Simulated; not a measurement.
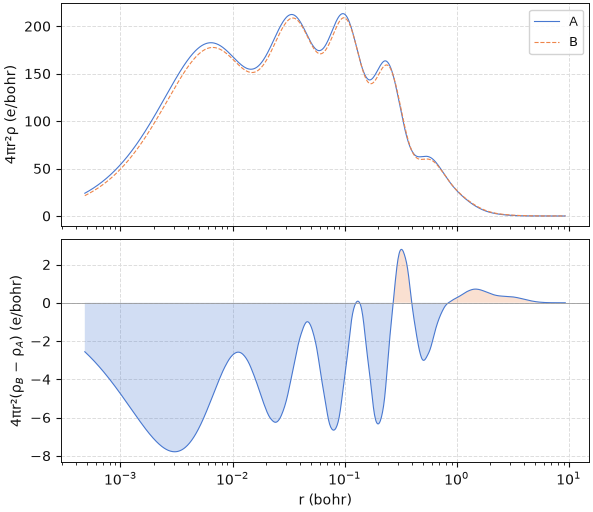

Two nuclei with the same 103 electrons, [Rn] 5f14 6d2 7s1 (6d3/2: 2), were computed: Sg³⁺; Z = 104.5 with 103 electrons. The calculation used the in-house radial solver at this level: Dirac Kohn-Sham, PBE, spin-unpolarised, spherical densities, point nucleus.

The plot shows both radial densities and the radial density of run B less that of run A; on the logarithmic r axis, areas aren't charges.

**Assign A and B and describe the change of the density.**

A is Sg³⁺; B is Z = 104.5 with 103 electrons. B holds 1.6 electrons more than A where the difference is positive (most at r = 0.32 bohr) and 1.6 electrons fewer where it is negative (most at r = 0.0030 bohr), with no net change. The larger nuclear charge draws every shell in.

Cost: of two timed runs behind this, the shorter took 0.25 s of wall time and the longer 0.26 s, on one thread (processor not recorded).
